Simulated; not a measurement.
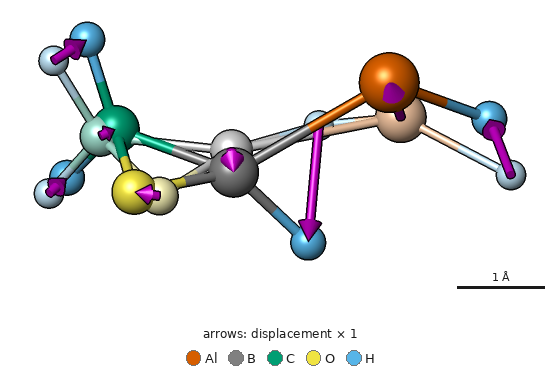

This is a relaxation of CH4AlBO. The starting structure is drawn faded, the final one solid; purple arrows show the displacements, at their true length. The two geometries are superimposed by the best rigid fit.

A ball-and-stick model, seen from a free direction.

The run was meant to prepare an end point of a later path (hydrogen shift) calculation, from a guessed geometry; whether the relaxed structure still is that end point isn't judged here.

These are results of RKS PBE0/def2-SVP, not measurements. (no spin polarisation; force threshold 0.02 eV/Å; at most 50 steps)

Question: What did the optimiser do to the structure, and how much energy did it gain?

Answer: After 27 accepted moves (30 points after the start) the energy has fallen by 1021.8 kJ/mol. The largest force component goes from 30 to 0.015 eV/Å. The line search rejected the trial steps at points 21, 26, 28 of the run, counted from 0. An H atom moves most after the best rigid fit: 1.41 Å. By element the largest moves are H 1.41 Å, Al 0.82 Å, B 0.38 Å, O 0.31 Å, C 0.21 Å. Among the contacts that change: Al–H 0.954 → 2.093 Å, B–H 1.170 → 1.253 Å, Al–H 1.563 → 1.612 Å, B–O 1.325 → 1.368 Å. Bonds break, among them: Al–H (0.95 → 2.09 Å). Among the angles between lasting bonds that change: Al–B–H 10.9° → 72.9°, O–B–H 159.2° → 129.6°, Al–B–C 151.5° → 125.4°.

The PBE0/def2-SVP relaxation behind this (8 atoms in its input) took 3.1 min on one thread of Intel Xeon Platinum 8259CL (Skylake/Cascade Lake), with a peak memory of 0.17 GiB. The command was `dft run input.yaml --threads 1 --pin off --max-ram 2048MiB --backend cpu --events-out ev --progress --plain --runs-dir out`. The host was shared, so the time is rough. The program was a development build.
